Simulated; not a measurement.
# Sb: what a guessed cell relaxes into, part 2 of 3

Where does this trial cell of Sb go when cell and atoms are let free?

DFT PBE, scalar-relativistic, plane waves, PAW. The steps go on from the part before.

**3. Coarse relaxation**

The input, input.yaml:

```yaml
crystal:
  lattice:
    - [5.56, 0.0, 0.0]
    - [0.0, 5.56, 0.0]
    - [0.0, 0.0, 5.56]
  atoms:
    - { symbol: Sb, position: [0.5, 0.5, 0.0] }
    - { symbol: Sb, position: [0.0, 0.5, 0.5] }
    - { symbol: Sb, position: [0.5, 0.0, 0.5] }
    - { symbol: Sb, position: [0.5, 0.5, 0.5] }
    - { symbol: Sb, position: [0.5, 0.0, 0.0] }
    - { symbol: Sb, position: [0.0, 0.5, 0.0] }
    - { symbol: Sb, position: [0.0, 0.0, 0.5] }
basis:
  ecutwfc: 420
kpoints:
  mp_grid: { grid: [4, 4, 4] }
hamiltonian:
  xc: pbe
scf:
  occupations: { method: gaussian, width: 0.1 }
  lower_state_search: "off"
output:
  forces: true
  stress: true
  eigenvalues: true
relax:
  adjacent_minimum: "off"
  f_tol: 0.04
  max_steps: 70
  cell: { stress_tol: 0.4 }
```

The run is started by

```
$ dft run input.yaml --threads 1 --pin off --max-ram 2048MiB --backend cpu --events-out ev --progress --plain --runs-dir out
```

The program printed:

```text
Warning: RAYON_NUM_THREADS=1 ignored (pool sized by the plan → 1); use --threads N
Engine: dft, x86_64-unknown-linux-gnu
Pseudopotentials: kind: paw
Pseudopotential: Sb, paw, valence charge 15, recommended cutoff 420 eV (normal), Sb.paw
Functional definition: PBE
  parameter kappa = 0.804
  parameter beta = 0.06672455060314922
  exchange = pbe_x(kappa = kappa, mu = beta*pi^2/3)
  correlation = pbe_c(beta = beta)
Crystal: 7 atoms, lattice volume = 171.880 Å³
Basis set: ecut = 420 eV, 3407 PW (Γ), exchange–correlation on 80×80×80 points (8 copies of the dense FFT grid, shifted against one another)
Bands: 63, of which v1, the nominal top of the filled ones, is band 53 counted from 1 (52 counted from 0)
Symmetry: 48 space group operations
Space group: Pm-3m (ITA 221), of the structure as read, at distance tolerance 5.6e-5 Å
k-points: 10 of 64
Non-local potential: Sb, projectors of the file, l = 0: 2, l = 1: 2, l = 2: 2, l = 3: 2
PAW form: soft (Blöchl's): semilocal exchange-correlation on the pseudo side does not see the compensation charge
PAW one-centre angular grid: Sb, 590 points (default); XC on 64 Gauss nodes
Initial density: superposition of atomic densities (neutral atoms: chi_scale 0, normalization atom), corrected by the library's trained network
Initial wavefunctions: pseudopotential atomic-orbital guess
Functional: x = pbe(κ = 0.804, μ = 0.2195149727645171), c = pbe(β = 0.06672455060314922)
SCF iter   1: F=—  HF=-45385.945243 eV  |F-HF|=—  |Δ(HF+E_count)|=         —  Δρ=2.54e-3  dr2=1.74e-2  ethr=1.77e-3  ⟨swp⟩=8.7  Hψ=2589  notcnv=0  defer=1
preconditioner: auto → Kerker (q_TF=auto, 2.513 Å⁻¹)  [metal: Δε(μ)=0.041 eV  Ē_g=9.075 eV  σ=0.100 eV  W_gap=0.23  n_scr=32 (ndim 8)  ℏωp=16.8 eV  f_vac=0.008  D(μ)=3.34/eV (n_scr^D=18)]
SCF iter   2: F=—  HF=-45385.938818 eV  |F-HF|=—  |Δ(HF+E_count)|=   6.43e-3  Δρ=1.60e-3  dr2=6.77e-3  ethr=1.66e-5  ⟨swp⟩=2.0  Hψ=1099  notcnv=0  defer=3
SCF iter   3: F=—  HF=-45385.937431 eV  |F-HF|=—  |Δ(HF+E_count)|=   1.39e-3  Δρ=4.97e-4  dr2=7.66e-4  ethr=6.45e-6  ⟨swp⟩=2.0  Hψ=753  notcnv=0  defer=3
SCF iter   4: F=—  HF=-45385.937123 eV  |F-HF|=—  |Δ(HF+E_count)|=   3.08e-4  Δρ=2.31e-4  dr2=1.59e-4  ethr=7.29e-7  ⟨swp⟩=2.5  Hψ=958  notcnv=0  defer=3
SCF iter   5: F=—  HF=-45385.937086 eV  |F-HF|=—  |Δ(HF+E_count)|=   3.67e-5  Δρ=7.25e-5  dr2=3.58e-5  ethr=1.52e-7  ⟨swp⟩=2.0  Hψ=1105  notcnv=0  defer=3
SCF iter   6: F=—  HF=-45385.937093 eV  |F-HF|=—  |Δ(HF+E_count)|=   6.86e-6  Δρ=4.53e-5  dr2=4.39e-6  ethr=3.41e-8  ⟨swp⟩=2.0  Hψ=730  notcnv=0  defer=3
SCF iter   7: F=—  HF=-45385.937093 eV  |F-HF|=—  |Δ(HF+E_count)|=   3.56e-7  Δρ=9.29e-6  dr2=2.21e-7  ethr=4.18e-9  ⟨swp⟩=2.1  Hψ=1025  notcnv=0  defer=3
SCF iter   8: F=-45385.937093 eV  HF=-45385.937093 eV  |F-HF|=5.33e-9  |Δ(HF+E_count)|=   1.35e-7  Δρ=4.17e-6  dr2=4.03e-8  ethr=9.52e-11  ⟨swp⟩=10.3  Hψ=2432  notcnv=0
SCF 1 converged in 8 iterations: F = -45385.937093 eV  dr2 = 4.03e-8
relax step   1: F+E_penalty+E_count = -45385.93709267 eV  Δ(F+E_penalty+E_count) = +0.000e0 eV  max|allowed force component| = 2.500e-28 eV/Å  Δτ_max = 0.0000 Å  P = +26.277 GPa  Ω = 171.880 Å³  (8 SCF iters, dr2 threshold 1.00e-7 eV, accepted)
Crystal: 7 atoms, lattice volume = 198.262 Å³
Basis set: ecut = 420 eV, 3887 PW (Γ), exchange–correlation on 80×80×80 points (8 copies of the dense FFT grid, shifted against one another)
Initial density: handed on by an earlier stage of this run
Initial wavefunctions: those handed on with the density
iter 1 solved again at ethr=2.05e-5 eV; its pass at ethr=3.10e-3 eV (dr2=2.15e-2 eV) is discarded
SCF iter   1: F=—  HF=-45388.680659 eV  |F-HF|=—  |Δ(HF+E_count)|=         —  Δρ=3.37e-3  dr2=2.13e-2  ethr=2.05e-5  ⟨swp⟩=1.9  Hψ=4018  notcnv=0
preconditioner: auto → LDOS  [insulator: Δε(μ)=0.170 eV  Ē_g=8.335 eV  σ=0.100 eV  W_gap=0.64  n_scr=56 (ndim 8)  ℏωp=15.6 eV  f_vac=0.014  D(μ)=4.66/eV (n_scr^D=26)  ε∞_Penn≈4.5  β→1.0]
SCF iter   2: F=—  HF=-45388.688874 eV  |F-HF|=—  |Δ(HF+E_count)|=   8.22e-3  Δρ=8.86e-4  dr2=2.77e-3  ethr=2.03e-5  ⟨swp⟩=2.0  Hψ=794  notcnv=0
SCF iter   3: F=—  HF=-45388.689480 eV  |F-HF|=—  |Δ(HF+E_count)|=   6.06e-4  Δρ=5.51e-4  dr2=1.75e-3  ethr=2.64e-6  ⟨swp⟩=2.2  Hψ=953  notcnv=0
SCF iter   4: F=—  HF=-45388.689004 eV  |F-HF|=—  |Δ(HF+E_count)|=   4.77e-4  Δρ=1.28e-4  dr2=5.37e-5  ethr=1.66e-6  ⟨swp⟩=2.1  Hψ=994  notcnv=0
SCF iter   5: F=—  HF=-45388.688969 eV  |F-HF|=—  |Δ(HF+E_count)|=   3.49e-5  Δρ=4.09e-5  dr2=3.06e-6  ethr=5.12e-8  ⟨swp⟩=2.0  Hψ=997  notcnv=0
SCF iter   6: F=-45388.688969 eV  HF=-45388.688969 eV  |F-HF|=2.94e-8  |Δ(HF+E_count)|=   1.58e-7  Δρ=1.04e-5  dr2=1.96e-7  ethr=6.67e-10  ⟨swp⟩=8.0  Hψ=2614  notcnv=0
SCF 2 converged in 6 iterations: F = -45388.688969 eV  dr2 = 1.96e-7
relax step   2: F+E_penalty+E_count = -45388.68896880 eV  Δ(F+E_penalty+E_count) = -2.752e0 eV  max|allowed force component| = 1.701e-28 eV/Å  Δτ_max = 0.0000 Å  P = +9.205 GPa  Ω = 198.262 Å³  energy of the carried Pulay correction = -7.678e-3 eV  (6 SCF iters, dr2 threshold 7.00e-7 eV, accepted)
Crystal: 7 atoms, lattice volume = 216.102 Å³
Basis set: ecut = 420 eV, 4169 PW (Γ), exchange–correlation on 80×80×80 points (8 copies of the dense FFT grid, shifted against one another)
iter 1 solved again at ethr=7.03e-6 eV; its pass at ethr=3.10e-3 eV (dr2=7.38e-3 eV) is discarded
SCF iter   1: F=—  HF=-45389.317283 eV  |F-HF|=—  |Δ(HF+E_count)|=         —  Δρ=1.78e-3  dr2=6.90e-3  ethr=7.03e-6  ⟨swp⟩=2.4  Hψ=3779  notcnv=0
preconditioner: auto → LDOS  [insulator: Δε(μ)=0.142 eV  Ē_g=7.901 eV  σ=0.100 eV  W_gap=0.54  n_scr=56 (ndim 8)  ℏωp=14.9 eV  f_vac=0.019  D(μ)=5.13/eV (n_scr^D=26)  ε∞_Penn≈4.6  β→1.0]
SCF iter   2: F=—  HF=-45389.319379 eV  |F-HF|=—  |Δ(HF+E_count)|=   2.10e-3  Δρ=5.08e-4  dr2=1.47e-3  ethr=6.57e-6  ⟨swp⟩=2.0  Hψ=802  notcnv=0
SCF iter   3: F=—  HF=-45389.319622 eV  |F-HF|=—  |Δ(HF+E_count)|=   2.43e-4  Δρ=4.30e-4  dr2=1.43e-3  ethr=1.40e-6  ⟨swp⟩=2.6  Hψ=892  notcnv=0
SCF iter   4: F=—  HF=-45389.319222 eV  |F-HF|=—  |Δ(HF+E_count)|=   3.99e-4  Δρ=7.32e-5  dr2=1.59e-5  ethr=1.36e-6  ⟨swp⟩=2.0  Hψ=952  notcnv=0
SCF iter   5: F=—  HF=-45389.319149 eV  |F-HF|=—  |Δ(HF+E_count)|=   7.33e-5  Δρ=2.26e-5  dr2=9.55e-7  ethr=1.51e-8  ⟨swp⟩=2.0  Hψ=976  notcnv=0
SCF iter   6: F=-45389.319149 eV  HF=-45389.319149 eV  |F-HF|=2.47e-8  |Δ(HF+E_count)|=   1.54e-8  Δρ=5.66e-6  dr2=7.20e-8  ethr=6.67e-10  ⟨swp⟩=7.7  Hψ=2511  notcnv=0
SCF 3 converged in 6 iterations: F = -45389.319149 eV  dr2 = 7.20e-8
relax step   3: F+E_penalty+E_count = -45389.31914906 eV  Δ(F+E_penalty+E_count) = -6.302e-1 eV  max|allowed force component| = 1.420e-29 eV/Å  Δτ_max = 0.0000 Å  P = +2.654 GPa  Ω = 216.102 Å³  energy of the carried Pulay correction = -1.228e-2 eV  (6 SCF iters, dr2 threshold 7.00e-7 eV, accepted)
Crystal: 7 atoms, lattice volume = 224.273 Å³
Basis set: ecut = 420 eV, 4385 PW (Γ), exchange–correlation on 80×80×80 points (8 copies of the dense FFT grid, shifted against one another)
iter 1 solved again at ethr=1.75e-6 eV; its pass at ethr=3.10e-3 eV (dr2=1.84e-3 eV) is discarded
SCF iter   1: F=—  HF=-45389.394015 eV  |F-HF|=—  |Δ(HF+E_count)|=         —  Δρ=7.53e-4  dr2=1.41e-3  ethr=1.75e-6  ⟨swp⟩=3.2  Hψ=3614  notcnv=0
preconditioner: auto → LDOS  [insulator: Δε(μ)=0.136 eV  Ē_g=7.718 eV  σ=0.100 eV  W_gap=0.52  n_scr=56 (ndim 8)  ℏωp=14.7 eV  f_vac=0.021  D(μ)=5.63/eV (n_scr^D=32)  ε∞_Penn≈4.6  β→1.0]
SCF iter   2: F=—  HF=-45389.394266 eV  |F-HF|=—  |Δ(HF+E_count)|=   2.51e-4  Δρ=2.22e-4  dr2=3.09e-4  ethr=1.34e-6  ⟨swp⟩=2.0  Hψ=855  notcnv=0
SCF iter   3: F=—  HF=-45389.394214 eV  |F-HF|=—  |Δ(HF+E_count)|=   5.18e-5  Δρ=1.94e-4  dr2=3.02e-4  ethr=2.94e-7  ⟨swp⟩=2.7  Hψ=945  notcnv=0
SCF iter   4: F=—  HF=-45389.394131 eV  |F-HF|=—  |Δ(HF+E_count)|=   8.32e-5  Δρ=3.21e-5  dr2=3.38e-6  ethr=2.87e-7  ⟨swp⟩=2.0  Hψ=925  notcnv=0
SCF iter   5: F=-45389.394132 eV  HF=-45389.394132 eV  |F-HF|=1.08e-7  |Δ(HF+E_count)|=   1.21e-6  Δρ=1.18e-5  dr2=2.29e-7  ethr=6.67e-10  ⟨swp⟩=7.6  Hψ=2611  notcnv=0
SCF 4 converged in 5 iterations: F = -45389.394132 eV  dr2 = 2.29e-7
relax step   4: F+E_penalty+E_count = -45389.39413205 eV  Δ(F+E_penalty+E_count) = -7.498e-2 eV  max|allowed force component| = 3.222e-28 eV/Å  Δτ_max = 0.0000 Å  P = +0.426 GPa  Ω = 224.273 Å³  energy of the carried Pulay correction = -1.426e-2 eV  (5 SCF iters, dr2 threshold 7.00e-7 eV, accepted)
Crystal: 7 atoms, lattice volume = 225.998 Å³
iter 1 solved again at ethr=4.00e-7 eV; its pass at ethr=3.10e-3 eV (dr2=4.20e-4 eV) is discarded
SCF iter   1: F=—  HF=-45389.396096 eV  |F-HF|=—  |Δ(HF+E_count)|=         —  Δρ=1.53e-4  dr2=6.38e-5  ethr=4.00e-7  ⟨swp⟩=3.0  Hψ=2889  notcnv=0
preconditioner: auto → LDOS  [insulator: Δε(μ)=0.134 eV  Ē_g=7.681 eV  σ=0.100 eV  W_gap=0.51  n_scr=56 (ndim 8)  ℏωp=14.6 eV  f_vac=0.021  D(μ)=5.71/eV (n_scr^D=32)  ε∞_Penn≈4.6  β→1.0]
SCF iter   2: F=—  HF=-45389.396017 eV  |F-HF|=—  |Δ(HF+E_count)|=   7.86e-5  Δρ=4.65e-5  dr2=1.46e-5  ethr=6.08e-8  ⟨swp⟩=2.0  Hψ=793  notcnv=0
SCF iter   3: F=—  HF=-45389.396019 eV  |F-HF|=—  |Δ(HF+E_count)|=   1.86e-6  Δρ=4.24e-5  dr2=1.47e-5  ethr=1.39e-8  ⟨swp⟩=2.5  Hψ=982  notcnv=0
SCF iter   4: F=-45389.396015 eV  HF=-45389.396015 eV  |F-HF|=2.25e-8  |Δ(HF+E_count)|=   4.02e-6  Δρ=6.85e-6  dr2=1.41e-7  ethr=4.33e-10  ⟨swp⟩=6.1  Hψ=3104  notcnv=0
SCF 5 converged in 4 iterations: F = -45389.396015 eV  dr2 = 1.41e-7
relax step   5: F+E_penalty+E_count = -45389.39601476 eV  Δ(F+E_penalty+E_count) = -1.883e-3 eV  max|allowed force component| = 7.829e-29 eV/Å  Δτ_max = 0.0000 Å  P = +0.001 GPa  Ω = 225.998 Å³  energy of the carried Pulay correction = -1.466e-2 eV  (4 SCF iters, dr2 threshold 4.54e-7 eV, accepted)
Basis set: ecut = 420 eV, 4385 PW (Γ), exchange–correlation on 90×90×90 points (8 copies of the dense FFT grid, shifted against one another)
Initial wavefunctions: pseudopotential atomic-orbital guess (no wavefunctions were taken with the density)
iter 1 solved again at ethr=3.56e-7 eV; its pass at ethr=3.10e-3 eV (dr2=3.73e-4 eV) is discarded
SCF iter   1: F=—  HF=-45389.424627 eV  |F-HF|=—  |Δ(HF+E_count)|=         —  Δρ=2.18e-4  dr2=2.54e-5  ethr=3.56e-7  ⟨swp⟩=3.0  Hψ=3906  notcnv=0
preconditioner: auto → LDOS  [insulator: Δε(μ)=0.134 eV  Ē_g=7.681 eV  σ=0.100 eV  W_gap=0.51  n_scr=56 (ndim 8)  ℏωp=14.6 eV  f_vac=0.023  D(μ)=5.70/eV (n_scr^D=32)  ε∞_Penn≈4.6  β→1.0]
SCF iter   2: F=—  HF=-45389.424750 eV  |F-HF|=—  |Δ(HF+E_count)|=   1.23e-4  Δρ=6.14e-5  dr2=5.73e-6  ethr=2.42e-8  ⟨swp⟩=2.0  Hψ=1165  notcnv=0
SCF iter   3: F=—  HF=-45389.424708 eV  |F-HF|=—  |Δ(HF+E_count)|=   4.23e-5  Δρ=1.42e-5  dr2=2.10e-7  ethr=5.46e-9  ⟨swp⟩=2.0  Hψ=1158  notcnv=0
SCF iter   4: F=—  HF=-45389.424708 eV  |F-HF|=—  |Δ(HF+E_count)|=   4.55e-7  Δρ=2.84e-6  dr2=4.28e-8  ethr=2.00e-10  ⟨swp⟩=2.1  Hψ=1159  notcnv=0
SCF iter   5: F=-45389.424708 eV  HF=-45389.424708 eV  |F-HF|=1.30e-9  |Δ(HF+E_count)|=   2.61e-9  Δρ=7.92e-7  dr2=1.20e-9  ethr=4.27e-12  ⟨swp⟩=5.2  Hψ=2622  notcnv=0
SCF 6 converged in 5 iterations: F = -45389.424708 eV  dr2 = 1.20e-9
relax step   6: F+E_penalty+E_count = -45389.42470807 eV  Δ(F+E_penalty+E_count) = -2.869e-2 eV  max|allowed force component| = 1.743e-29 eV/Å  Δτ_max = 0.0000 Å  P = +0.287 GPa  Ω = 225.998 Å³  stress off target by 2.87e-1 GPa  SCF on the basis re-selected at this cell (its energy is not comparable with the rows above)  (5 SCF iters)
basis re-selected at this cell: Δ(F+E_penalty+E_count) = -2.869e-2 eV, ΔP = +0.285 GPa vs the last step (what re-selecting the basis moved, of the pressure what is left beyond the Pulay correction that the steps carried, after the strain that the cell walked since its last selection, with what the two solves' SCF thresholds leave and, on support functions, any second-order correction that the steps lacked; it is no measure of the basis error at this ecutwfc). The dense FFT grid was sized anew with the basis: this SCF ran on 45×45×45 points, the steps before it on 40×40×40, so part of this shift can come from that change (see relax.cell in the input reference). This SCF's stress stands 2.87e-1 GPa from its target on what of the cell is left free (relax.cell.stress_tol is 4.00e-1 GPa) and its largest allowed force component is 1.74e-29 eV/Å (relax.f_tol is 4.00e-2 eV/Å): within both
SCF converged after 5 iterations
Free energy (F): -45389.424708 eV
Harris-Foulkes:  -45389.424708 eV  (|F-HF|=1.30e-9)
Internal energy: -45389.396197 eV  (E = F + TS)
E sigma→0 (E₀):  -45389.410452 eV
Entropy (-TS):   -0.028511 eV (-4.073 meV/atom)
Fermi energy:    8.839041 eV
--- Per-component energies (eV) ---
  E_band       = -1290.262065
  E_kinetic    = 1444.566674
  E_local      = -11991.610511  (includes V_loc(G=0)·N_el)
  E_nonlocal   = 2534.332108
  E_hartree    = 5425.865581
  E_xc         = -966.730722
  E_vxc        = -670.545830  (∫ρ·V_xc dr)
  E_paw        = -32026.222746  (= ΣΔE_a)
  E_vpaw       = -3458.733112  (= ΣTr[D̂ρ^β])
  E_aug_tail   = -0.000010  (compensation charges beyond the density's cutoff)
  E_ewald      = -9809.596570
  E_smearing   = -0.028511  (= −TS)
  E_closure    = -0.000000  (closes the sum)
  Σ components = -45389.424708   (vs F -45389.424708, Δ=0.00e0)
--- Forces (eV/Å), atoms counted from 1 ---
  atom   1  Sb     0.00000000     0.00000000     0.00000000
  atom   2  Sb    -0.00000000     0.00000000     0.00000000
  atom   3  Sb     0.00000000    -0.00000000    -0.00000000
  atom   4  Sb    -0.00000000    -0.00000000     0.00000000
  atom   5  Sb     0.00000000    -0.00000000    -0.00000000
  atom   6  Sb     0.00000000     0.00000000     0.00000000
  atom   7  Sb     0.00000000     0.00000000     0.00000000
  max |Σ_I F_I| component: 3.37e-29 eV/Å
--- Stress (GPa, compression-positive) ---
        0.286610       0.000000      -0.000000
        0.000000       0.286610      -0.000000
       -0.000000      -0.000000       0.286610
  P = ⅓ Tr σ = 0.2866 GPa (2.866 kbar)
--- Band table (eV; the first three rows and the last of 10) ---
  k-point 0: bands = ["-20.4755", "-20.4623", "-20.4623", "-20.4247", "-20.4247", "-20.3854", "-20.3854", "-20.3854", "-20.3777", "-20.3777", "-20.3777", "-20.3775", "-20.3535", "-20.3535", "-20.3535", "-20.2474", "-20.2474", "-20.2432", "-20.2432", "-20.2432", "-20.2129", "-20.2129", "-20.2129", "-20.2079", "-20.2079", "-20.2079", "-20.2009", "-20.2009", "-20.2009", "-20.2001", "-20.1724", "-20.1724", "-20.1663", "-20.1367", "-20.1367", "-3.5084", "-1.1764", "-1.1764", "0.0237", "1.6669", "1.6669", "3.3750", "3.3750", "3.3750", "3.9493", "5.2079", "5.2079", "5.2079", "6.2009", "6.2009", "6.2009", "9.0854", "9.0854", "9.0854", "11.4086", "11.4086", "11.4086", "12.8926", "12.8926", "12.8926", "13.1359", "14.4971", "14.4971"]
  k-point 1: bands = ["-20.4672", "-20.4595", "-20.4396", "-20.4203", "-20.4157", "-20.3851", "-20.3789", "-20.3789", "-20.3779", "-20.3757", "-20.3747", "-20.3747", "-20.3551", "-20.3551", "-20.3535", "-20.2494", "-20.2453", "-20.2453", "-20.2437", "-20.2432", "-20.2140", "-20.2140", "-20.2129", "-20.2095", "-20.2095", "-20.2079", "-20.2042", "-20.2042", "-20.2018", "-20.2009", "-20.1858", "-20.1812", "-20.1707", "-20.1584", "-20.1385", "-3.2964", "-1.6085", "-0.9394", "-0.0886", "0.8906", "1.6140", "3.1618", "3.5626", "3.5626", "4.6276", "5.0195", "5.0195", "6.0477", "6.0477", "6.5445", "7.5232", "8.7614", "8.7614", "8.9635", "10.6368", "11.5959", "12.3426", "12.3426", "12.4263", "13.0558", "13.0558", "13.6021", "13.7878"]
  k-point 2: bands = ["-20.4646", "-20.4528", "-20.4122", "-20.4089", "-20.3957", "-20.3910", "-20.3847", "-20.3782", "-20.3732", "-20.3732", "-20.3650", "-20.3650", "-20.3626", "-20.3626", "-20.3534", "-20.2472", "-20.2472", "-20.2433", "-20.2432", "-20.2327", "-20.2159", "-20.2159", "-20.2135", "-20.2129", "-20.2104", "-20.2104", "-20.2078", "-20.2077", "-20.2077", "-20.2035", "-20.2016", "-20.2010", "-20.1785", "-20.1709", "-20.1395", "-2.8907", "-2.2531", "-0.3713", "-0.0524", "-0.0483", "1.5546", "2.6735", "3.8721", "3.8721", "4.6340", "4.6340", "6.0179", "6.0179", "6.8947", "7.3800", "8.4636", "8.4636", "8.6424", "9.1936", "9.3088", "10.6974", "10.8470", "11.9130", "12.8876", "13.2498", "13.2498", "14.1474", "14.1474"]
  k-point 9: bands = ["-20.3840", "-20.3840", "-20.3840", "-20.3685", "-20.3668", "-20.3668", "-20.3619", "-20.3619", "-20.3619", "-20.3569", "-20.3569", "-20.3569", "-20.3560", "-20.3560", "-20.3560", "-20.2671", "-20.2671", "-20.2671", "-20.2566", "-20.2551", "-20.2551", "-20.2236", "-20.2236", "-20.2167", "-20.2167", "-20.2167", "-20.2154", "-20.2154", "-20.2154", "-20.2148", "-20.2148", "-20.2148", "-20.2087", "-20.2087", "-20.2087", "-1.1310", "-1.1310", "-1.1310", "-1.1109", "-0.6225", "-0.6225", "-0.6225", "5.8936", "8.2346", "8.2346", "8.3039", "8.3039", "8.3039", "8.3749", "8.3749", "8.3749", "8.3835", "8.3835", "8.3835", "9.1043", "9.1043", "9.1043", "9.2657", "9.5224", "9.5224", "9.5224", "9.5392", "9.5392"]
--- Relaxed structure (5 steps of the walk, 5 accepted, 1 SCFs on fresh bases) ---
  F+E_penalty+E_count = -45389.42470807 eV   max|allowed force component| = 1.743e-29 eV/Å   (the final SCF, on the basis selected at the relaxed cell)
  cell:  # Å, volume = 225.9978 Å³
    - [6.091179528954903, 4.6222318665293654e-33, 1.2839532962581572e-34]
    - [-1.283953296258157e-33, 6.091179528954903, 5.135813185032629e-34]
    - [2.5679065925163143e-34, 5.135813185032629e-34, 6.091179528954903]
  atoms:
    - { symbol: Sb, position: [0.5, 0.5, -1.7072092261406047e-34] }
    - { symbol: Sb, position: [-3.880395849751134e-34, 0.5, 0.5] }
    - { symbol: Sb, position: [0.5, 1.179376421916744e-34, 0.5] }
    - { symbol: Sb, position: [0.5, 0.5, 0.5] }
    - { symbol: Sb, position: [0.5, 2.556690145510565e-35, 1.0639129959993035e-34] }
    - { symbol: Sb, position: [5.356678224064942e-34, 0.5, 1.0639129959988831e-34] }
    - { symbol: Sb, position: [6.280385631446856e-34, -6.672136540812366e-34, 0.5] }
```

Wall time 28 s (1 thread of Intel Xeon 6975P-C (Granite Rapids), shared host); peak memory 0.55 GiB.

Relaxation path:

| step | E - E(step 1) (eV/cell) | largest force component (eV/Å) | pressure (GPa) | volume (Å³) |
| --- | --- | --- | --- | --- |
| 1 | 0.0000 | 0.0000 | 26.28 | 171.88 |
| 2 | -2.7519 | 0.0000 | 9.21 | 198.26 |
| 3 | -3.3821 | 0.0000 | 2.65 | 216.10 |
| 4 | -3.4570 | 0.0000 | 0.43 | 224.27 |
| 5 | -3.4589 | 0.0000 | 0.00 | 226.00 |
| 6 | -3.4876 | 0.0000 | 0.29 | 226.00 |

Step 1 is the start. Step 6 repeats the geometry before it on a plane-wave basis chosen anew for that cell, so its energy need not be comparable with the rows above.

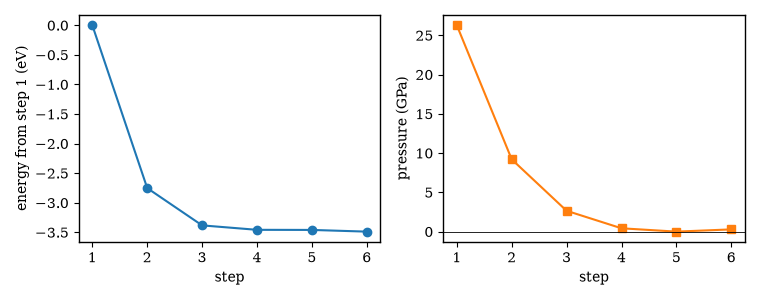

Energy and pressure along the relaxation.

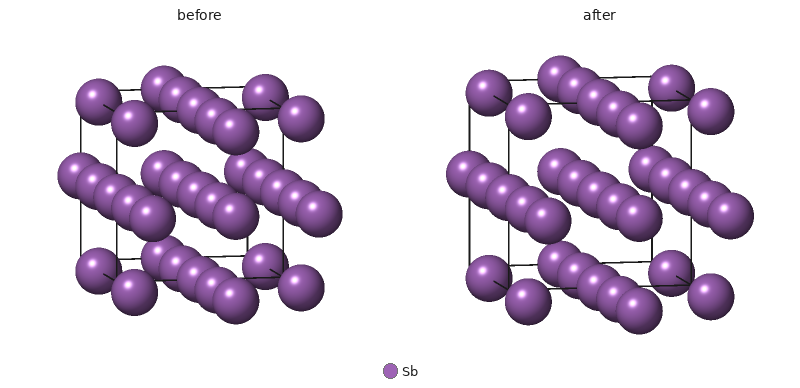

The structure before (left) and after (right) the relaxation, drawn at the same scale.

|  | before | after | change |
| --- | --- | --- | --- |
| a (Å) | 5.560 | 6.091 | +9.6 % |
| b (Å) | 5.560 | 6.091 | +9.6 % |
| c (Å) | 5.560 | 6.091 | +9.6 % |
| volume (Å³/atom) | 24.55 | 32.29 | +31.5 % |
| shortest distance (Å) | 2.780 | 3.046 | +9.6 % |
| space group (0.01 Å) | Pm-3m | Pm-3m | same |

The run keeps the 48 symmetry operations of the start, so it could not have lowered the symmetry.

(Part 2 of 3 ends here.)
